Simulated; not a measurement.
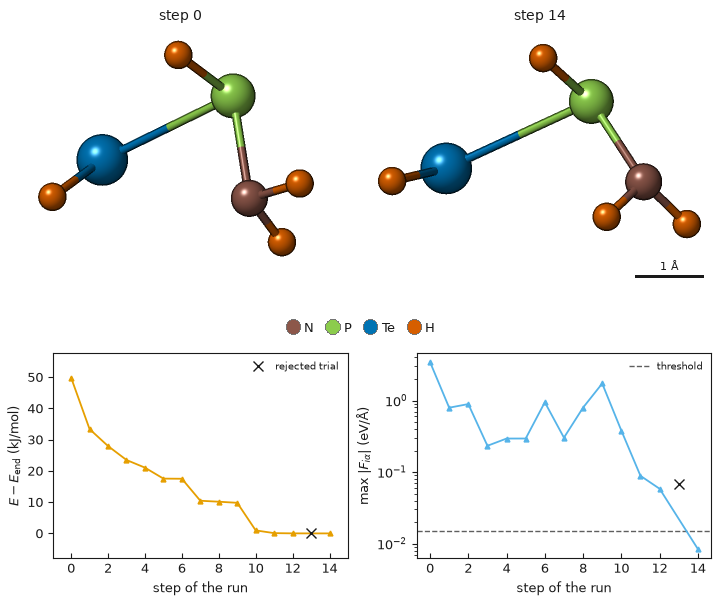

First and last geometry of a relaxation of PNH4Te, with the history of the run. The picture is a ball-and-stick view, seen at a tilt.

The run was meant to prepare an end point of a later path (inversion) calculation, from a guessed geometry; whether the relaxed structure still is that end point isn't judged here.

The calculation used RKS PBE-D4/def2-SVPD. Set-up: no spin polarisation; force threshold 0.015 eV/Å; at most 40 steps.

Q: Did the run converge, and what did it change?

A: It converged. An H atom moves most after the best rigid fit: 0.91 Å. By element the largest moves are H 0.91 Å, N 0.57 Å, Te 0.27 Å, P 0.13 Å. Near-neighbour distances that change, for instance: P–Te 2.470 → 2.568 Å, H–N 1.100 → 1.023 Å, H–Te 1.761 → 1.685 Å, N–P 1.770 → 1.727 Å. Among the angles between lasting bonds that change: N–P–Te 91.7° → 109.7°, P–N–H 106.3° → 120.0°, H–N–H 103.0° → 110.9°. The energy falls by 49.8 kJ/mol in 13 accepted moves (14 points after the start). Largest force component: 3.4 eV/Å at the start, 0.0084 eV/Å at the end. The line search rejected the trial step at point 13 of the run, counted from 0. The run took 20 s on 2 threads of AMD EPYC 9R14 (Zen 4), on a shared host, peak memory 0.16 GiB.
